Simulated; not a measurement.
# Infrared lines of CuF

CuF in the orthorhombic space group Cmcm; a = 2.808 Å, b = 4.879 Å and c = 6.923 Å. Zone-centre modes computed with PBEsol by finite displacements in a 1 × 1 × 1 supercell (a plane-wave cutoff of 420 eV and 12 × 12 × 6 k-points in the supercell), at the computed lattice constants. Each line is drawn with a width of 8 cm⁻¹, chosen for the plot; the lines are those of transverse modes, and the longitudinal ones of polar modes lie higher.

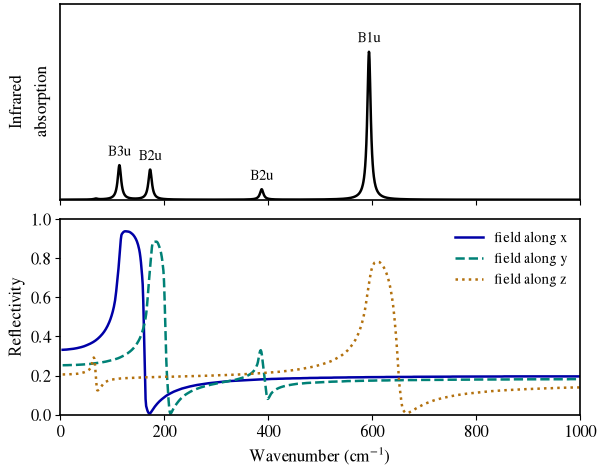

Of the 12 modes at the zone centre three are acoustic. The other 9 lie at nine frequencies. The strongest infrared line is the B1u one at 594.4 cm⁻¹. With the field along x more than 80 % of the light is reflected from about 115 to 155 cm⁻¹: the reststrahlen band. The reflectivity treats each mode as an oscillator whose damping is assumed to be 2 % of its frequency.

The structure was drawn up for calculations; no measured crystal of this kind stands behind it.

Cost of the run (DFPT phonons, PBEsol, CuF, 4 atoms, k-mesh 12×12×6, cutoff 420 eV): 3 min of wall time on 4 threads of Arm Neoverse V2, shared host.
